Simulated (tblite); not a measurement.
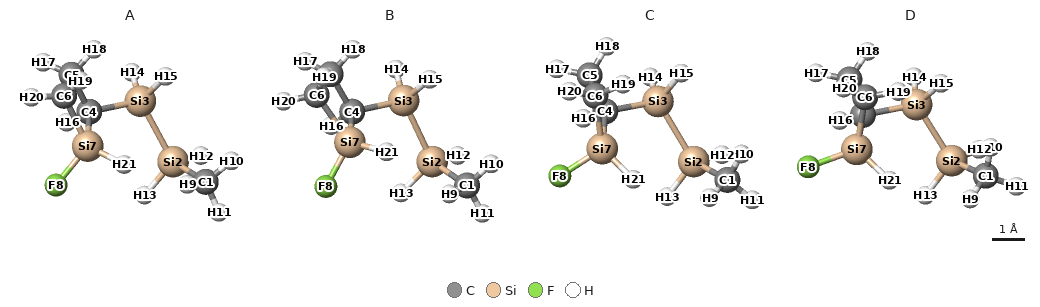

4 geometries from one relaxation of C4H13FSi3, in shuffled order. A ball-and-stick model, seen from a free direction.

Method: tblite, GFN2-xTB geometry optimisation, gas phase. 

Order the frames from highest to lowest energy.

D, C, A, B. They are steps 0, 48, 91, 163, at +20.3 kcal/mol, +1.56 kcal/mol, +0.55 kcal/mol relative to the last. The largest move after the best rigid fit is that of H19, 1.97 Å. Largest moves by element: H 1.97 Å, F 1.37 Å, C 0.92 Å, Si 0.64 Å. Near-neighbour distances that change, for instance: Si2–Si3 2.220 → 2.311 Å, Si7–F8 1.689 → 1.622 Å, Si3–C4 1.841 → 1.901 Å, C4–Si7 1.857 → 1.906 Å. Bond angles that change, for instance: F8–Si7–H21 114.3° → 102.9°, Si3–C4–H16 117.3° → 108.1°, Si3–C4–C5 108.0° → 116.4°. Among other motions, torsion angles change about C4–C5 by about 40°, C5–C6 by about 40°, C4–Si7 by about 35°. After 163 geometry steps the energy has fallen by 20.3 kcal/mol.

The GFN2-xTB geometry optimisation behind this (21 atoms in its input) needed 2.9 s of wall time on one thread of Arm Neoverse N1, with a peak memory of 0.18 GiB. The host was shared with other jobs.
